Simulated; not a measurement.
# Run report: CH$_{4}$ClNOSi, geometry relaxation

CH$_{4}$ClNOSi, computed with RKS PBE0-D4/def2-SVP.

The input holds or restrains some coordinates.

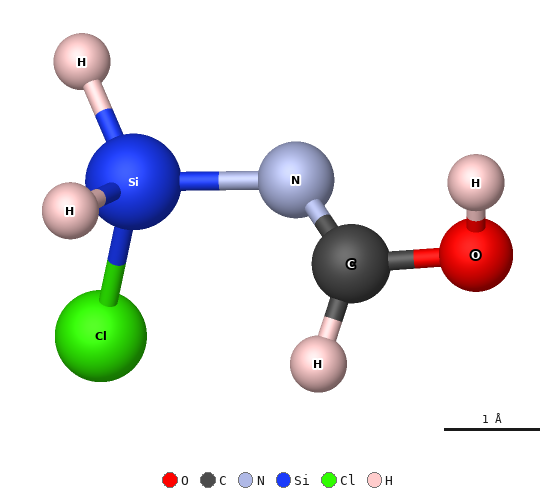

Fig. 1: The input geometry (ball-and-stick view, seen at a tilt).

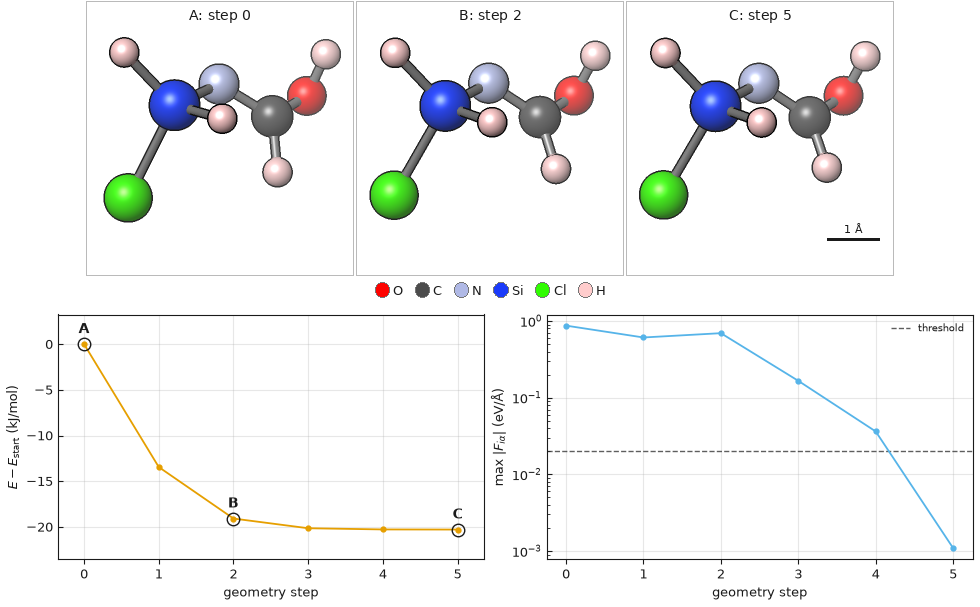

Fig. 2: Frames of the restrained relaxation (ball-and-stick view, seen at a tilt) above the curves, on which the letters mark them (the first geometry is step 0 here and step 1 in the log).

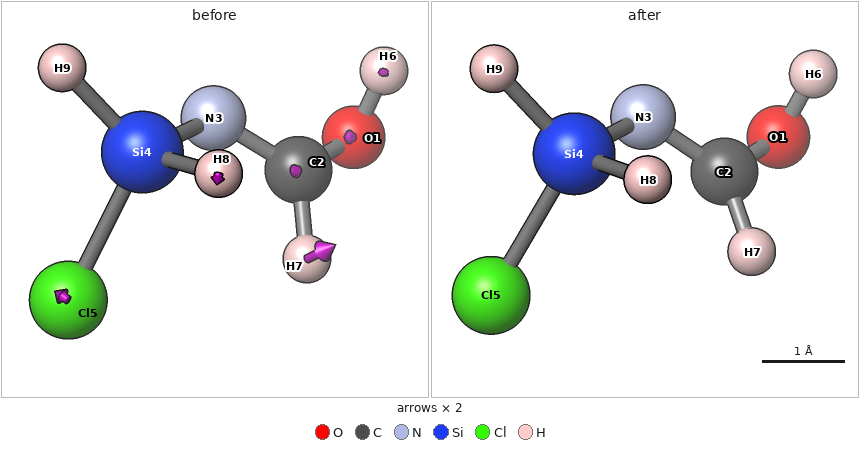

Fig. 3: Before (left) and after (right) the restrained relaxation, at one scale (ball-and-stick view, seen at a tilt). The pink arrows give the displacements, magnified 2 times. The atom that moves furthest after the best rigid fit is H7 (0.26 Å). By element the largest moves are H 0.26 Å, Cl 0.12 Å, O 0.09 Å, C 0.08 Å, Si 0.03 Å, N 0.02 Å. Among the angles that change: N3–C2–H7 122.1° → 126.5°, Cl5–Si4–H9 112.4° → 109.2°, O1–C2–H7 111.9° → 114.7°. After 5 geometry steps the energy has fallen by 20.3 kJ/mol. The largest force component left free by the constraints goes from 0.87 to 0.0011 eV/Å. (Atoms are counted from 1 in the order of the input.)

These pictures come from the run below.

Input file
```yaml
crystal:
  periodic: [false, false, false]
  atoms:
    - { symbol: O, position_ang: [2.05566, 0.694602, -1.085457] }
    - { symbol: C, position_ang: [1.04181, 0.579309, -0.238425] }
    - { symbol: "N", position_ang: [0.062126, -0.145721, -0.567415] }
    - { symbol: Si, position_ang: [-1.31872, -0.265683, 0.450389] }
    - { symbol: Cl, position_ang: [-0.648732, -1.405093, 2.064214] }
    - { symbol: H, position_ang: [1.611852, 1.249306, -1.747834] }
    - { symbol: H, position_ang: [1.369802, 0.684105, 0.818333] }
    - { symbol: H, position_ang: [-1.697717, 1.073298, 0.982864] }
    - { symbol: H, position_ang: [-2.487719, -0.87682, -0.224984] }
basis:
  gaussian: { orbitals: def2-SVP }
hamiltonian:
  xc: pbe0
  dispersion: d4
output:
  forces: true
relax:
  f_tol: 0.02
  max_steps: 50
  escape_saddle: false
  constraints: [{ sites: [5, 0, 1, 2] }, { sites: [1, 2, 3, 4] }]
scf:
  lower_state_search: "off"
```

Launched with:
```bash
dft run input.yaml --threads 1 --pin off --max-ram 2560MiB --backend cpu --events-out ev --progress --plain --runs-dir out
```

What the program printed
```
The last accepted step is kept in [file] (removed where the run ends without a failure and the disk answers)
Engine: dft, aarch64-unknown-linux-gnu
Functional definition: PBE0
  parameter a = 0.25
  parameter kappa = 0.804
  parameter beta = 0.06672455060314922
  exchange = (1 - a)*pbe_x(kappa = kappa, mu = beta*pi^2/3) + a*exact_x
  correlation = pbe_c(beta = beta)
these checks for a lower state are left out or cut short: stability, starts, cluster_reference, orbital_swaps, neighbouring_geometries, increment
1033 factors; integrals over basis functions are off by at most 4.3e-4 eV
mean field evaluation 1: about -25012.4038 eV, gradient 5.1e1 eV
mean field evaluation 2: about -25005.3285 eV, gradient 7.6e1 eV
mean field evaluation 4: about -25017.5300 eV, gradient 4.8e0 eV
mean field evaluation 8: about -25017.6006 eV, gradient 7.1e-2 eV
mean field evaluation 16: about -25017.6006 eV, gradient 2.1e-5 eV
mean field -25017.60063622 eV, -919.3798658425 hartree, gradient 4.8e-6 eV, S^2 0.000000; 0 other end points of the search recorded, 0 dependent functions left out
the calculation of the forces begins
reference -25017.60065973 eV, -919.3798667065 hartree; 28, 28 occupied and 70, 70 virtual orbitals, 1033 factors
relax step   1: F+E_penalty+E_count = -25017.77845319 eV  Δ(F+E_penalty+E_count) = +0.000e0 eV  max|allowed force component| = 8.707e-1 eV/Å  Δτ_max = 0.0000 Å  (15 SCF iters, accepted)
these checks for a lower state are left out or cut short: stability, starts, cluster_reference, orbital_swaps, neighbouring_geometries, increment
1033 factors; integrals over basis functions are off by at most 4.3e-4 eV
mean field -25017.74007209 eV, -919.3849900161 hartree, gradient 1.3e-6 eV, S^2 0.000000; 0 other end points of the search recorded, 0 dependent functions left out
the calculation of the forces begins
reference -25017.74009553 eV, -919.3849908776 hartree; 28, 28 occupied and 70, 70 virtual orbitals, 1033 factors
relax step   2: F+E_penalty+E_count = -25017.91789159 eV  Δ(F+E_penalty+E_count) = -1.394e-1 eV  max|allowed force component| = 6.099e-1 eV/Å  Δτ_max = 0.1950 Å  (20 SCF iters, accepted)
these checks for a lower state are left out or cut short: stability, starts, cluster_reference, orbital_swaps, neighbouring_geometries, increment
1033 factors; integrals over basis functions are off by at most 4.2e-4 eV
mean field evaluation 32: about -25017.7986 eV, gradient 1.2e-6 eV
mean field -25017.79860017 eV, -919.3871408833 hartree, gradient 1.2e-6 eV, S^2 0.000000; 0 other end points of the search recorded, 0 dependent functions left out
the calculation of the forces begins
reference -25017.79862346 eV, -919.3871417392 hartree; 28, 28 occupied and 70, 70 virtual orbitals, 1033 factors
relax step   3: F+E_penalty+E_count = -25017.97630854 eV  Δ(F+E_penalty+E_count) = -5.842e-2 eV  max|allowed force component| = 6.940e-1 eV/Å  Δτ_max = 0.1950 Å  (20 SCF iters, accepted)
these checks for a lower state are left out or cut short: stability, starts, cluster_reference, orbital_swaps, neighbouring_geometries, increment
1033 factors; integrals over basis functions are off by at most 4.0e-4 eV
mean field -25017.80973906 eV, -919.3875502299 hartree, gradient 1.4e-6 eV, S^2 0.000000; 0 other end points of the search recorded, 0 dependent functions left out
the calculation of the forces begins
reference -25017.80976235 eV, -919.3875510860 hartree; 28, 28 occupied and 70, 70 virtual orbitals, 1033 factors
relax step   4: F+E_penalty+E_count = -25017.98730918 eV  Δ(F+E_penalty+E_count) = -1.100e-2 eV  max|allowed force component| = 1.660e-1 eV/Å  Δτ_max = 0.0610 Å  (21 SCF iters, accepted)
these checks for a lower state are left out or cut short: stability, starts, cluster_reference, orbital_swaps, neighbouring_geometries, increment
1033 factors; integrals over basis functions are off by at most 4.1e-4 eV
mean field -25017.81109413 eV, -919.3876000278 hartree, gradient 2.5e-6 eV, S^2 0.000000; 0 other end points of the search recorded, 0 dependent functions left out
the calculation of the forces begins
reference -25017.81111743 eV, -919.3876008843 hartree; 28, 28 occupied and 70, 70 virtual orbitals, 1033 factors
relax step   5: F+E_penalty+E_count = -25017.98866560 eV  Δ(F+E_penalty+E_count) = -1.356e-3 eV  max|allowed force component| = 3.629e-2 eV/Å  Δτ_max = 0.0262 Å  (15 SCF iters, accepted)
these checks for a lower state are left out or cut short: stability, starts, cluster_reference, orbital_swaps, neighbouring_geometries, increment
1033 factors; integrals over basis functions are off by at most 4.1e-4 eV
mean field -25017.81120500 eV, -919.3876041023 hartree, gradient 2.3e-6 eV, S^2 0.000000; 0 other end points of the search recorded, 0 dependent functions left out
the calculation of the forces begins
reference -25017.81122830 eV, -919.3876049584 hartree; 28, 28 occupied and 70, 70 virtual orbitals, 1033 factors
relax step   6: F+E_penalty+E_count = -25017.98880085 eV  Δ(F+E_penalty+E_count) = -1.353e-4 eV  max|allowed force component| = 1.094e-3 eV/Å  Δτ_max = 0.0063 Å  (13 SCF iters, accepted)
Total energy: -25017.98882415 eV, -919.3941314856 hartree
Atom 0 at     2.055660     0.694602    -1.085457 Å, force     0.575292     1.571098    -0.483232 eV/Å
Atom 1 at     1.041810     0.579309    -0.238425 Å, force    -0.493059    -1.532206     0.633914 eV/Å
Atom 2 at     0.062126    -0.145721    -0.567415 Å, force    -0.393098     0.795833    -0.024758 eV/Å
Atom 3 at    -1.318720    -0.265683     0.450389 Å, force    -0.158390    -0.489855     0.572431 eV/Å
Atom 4 at    -0.648732    -1.405093     2.064214 Å, force    -0.298325     0.079498     0.043732 eV/Å
Atom 5 at     1.611852     1.249306    -1.747834 Å, force     0.769349    -0.424022    -0.743047 eV/Å
Atom 6 at     1.203207     1.064064     0.746820 Å, force     0.000174    -0.000214     0.000455 eV/Å
Atom 7 at    -1.795362     1.054050     0.959967 Å, force    -0.000849     0.000324    -0.000050 eV/Å
Atom 8 at    -2.416997    -0.987772    -0.234963 Å, force    -0.001094    -0.000456     0.000554 eV/Å
Dipole moment:    -0.093561     0.593789    -0.204476 e Å
Checks for a lower state left out: stability, starts, cluster_reference, orbital_swaps, neighbouring_geometries, increment
```

Trajectory as extended XYZ (Å, eV, eV/Å), 6 frames, from step=1 to step=6
```
9
Properties=species:S:1:pos:R:3:forces:R:3 step=1 energy=-25017.77845
O     2.0557    0.6946   -1.0855    0.2820   2.2340  -0.6288
C     1.0418    0.5793   -0.2384    0.8665  -3.6107   1.4180
N     0.0621   -0.1457   -0.5674   -1.2573   1.2886  -0.6142
Si   -1.3187   -0.2657    0.4504    0.0204  -0.1136   0.6650
Cl   -0.6487   -1.4051    2.0642   -0.3408  -0.0396   0.0134
H     1.6119    1.2493   -1.7478    0.7515  -0.4825  -0.9067
H     1.3698    0.6841    0.8183   -0.3026   0.8707   0.0343
H    -1.6977    1.0733    0.9829   -0.1128   0.0220   0.0177
H    -2.4877   -0.8768   -0.2250    0.0931  -0.1688   0.0012
9
Properties=species:S:1:pos:R:3:forces:R:3 step=2 energy=-25017.91789
O     2.0557    0.6946   -1.0855    0.3939   1.9400  -0.4785
C     1.0418    0.5793   -0.2384    0.2820  -2.5548   1.6027
N     0.0621   -0.1457   -0.5674   -0.8230   1.0538  -0.3690
Si   -1.3187   -0.2657    0.4504   -0.0303  -0.2067   0.6716
Cl   -0.6487   -1.4051    2.0642   -0.3262  -0.0021   0.0166
H     1.6119    1.2493   -1.7478    0.7551  -0.4571  -0.8249
H     1.2929    0.8632    0.8244   -0.2367   0.3288  -0.6099
H    -1.7207    1.0702    0.9801   -0.0882  -0.0060  -0.0026
H    -2.4689   -0.9146   -0.2230    0.0735  -0.0958  -0.0059
9
Properties=species:S:1:pos:R:3:forces:R:3 step=3 energy=-25017.97631
O     2.0557    0.6946   -1.0855    0.5286   1.6448  -0.4163
C     1.0418    0.5793   -0.2384   -0.3438  -1.4888   1.3194
N     0.0621   -0.1457   -0.5674   -0.4541   0.8094  -0.1055
Si   -1.3187   -0.2657    0.4504   -0.1172  -0.3548   0.6359
Cl   -0.6487   -1.4051    2.0642   -0.3098   0.0510   0.0265
H     1.6119    1.2493   -1.7478    0.7635  -0.4232  -0.7508
H     1.2135    1.0368    0.7846   -0.0731  -0.1918  -0.6940
H    -1.7612    1.0640    0.9677   -0.0365  -0.0227  -0.0063
H    -2.4413   -0.9607   -0.2248    0.0426  -0.0240  -0.0089
9
Properties=species:S:1:pos:R:3:forces:R:3 step=4 energy=-25017.98731
O     2.0557    0.6946   -1.0855    0.5672   1.5840  -0.4789
C     1.0418    0.5793   -0.2384   -0.4928  -1.6448   0.4976
N     0.0621   -0.1457   -0.5674   -0.4155   0.8404  -0.0324
Si   -1.3187   -0.2657    0.4504   -0.1740  -0.5468   0.5687
Cl   -0.6487   -1.4051    2.0642   -0.2876   0.0829   0.0526
H     1.6119    1.2493   -1.7478    0.7690  -0.4273  -0.7466
H     1.2030    1.0531    0.7452    0.0427   0.1087   0.1660
H    -1.8186    1.0433    0.9657    0.0355   0.0156  -0.0183
H    -2.4035   -0.9973   -0.2420   -0.0446  -0.0128  -0.0087
9
Properties=species:S:1:pos:R:3:forces:R:3 step=5 energy=-25017.98867
O     2.0557    0.6946   -1.0855    0.5782   1.5647  -0.5043
C     1.0418    0.5793   -0.2384   -0.4646  -1.5178   0.6275
N     0.0621   -0.1457   -0.5674   -0.3882   0.8053  -0.0080
Si   -1.3187   -0.2657    0.4504   -0.1596  -0.5030   0.5695
Cl   -0.6487   -1.4051    2.0642   -0.2982   0.0794   0.0438
H     1.6119    1.2493   -1.7478    0.7699  -0.4252  -0.7449
H     1.2085    1.0667    0.7448   -0.0363  -0.0171   0.0107
H    -1.7952    1.0534    0.9598   -0.0050   0.0105   0.0033
H    -2.4172   -0.9883   -0.2348    0.0037   0.0032   0.0024
9
Properties=species:S:1:pos:R:3:forces:R:3 step=6 energy=-25017.98880
O     2.0557    0.6946   -1.0855    0.5753   1.5711  -0.4832
C     1.0418    0.5793   -0.2384   -0.4931  -1.5322   0.6339
N     0.0621   -0.1457   -0.5674   -0.3931   0.7958  -0.0248
Si   -1.3187   -0.2657    0.4504   -0.1584  -0.4899   0.5724
Cl   -0.6487   -1.4051    2.0642   -0.2983   0.0795   0.0437
H     1.6119    1.2493   -1.7478    0.7693  -0.4240  -0.7430
H     1.2032    1.0641    0.7468    0.0002  -0.0002   0.0005
H    -1.7954    1.0540    0.9600   -0.0008   0.0003  -0.0001
H    -2.4170   -0.9878   -0.2350   -0.0011  -0.0005   0.0006
```

Key numbers

- outcome: converged under the restraints of the input
- total energy: −25017.9888 eV
- mean-field energy: −25017.8112 eV
- largest force (length of the vector) at the end, held atoms and coordinates included: 1.741 eV/Å
- hardware: 1 thread of Arm Neoverse V1, 24 GiB of memory available, shared host
- wall time: 24 s
- peak memory: 0.18 GiB
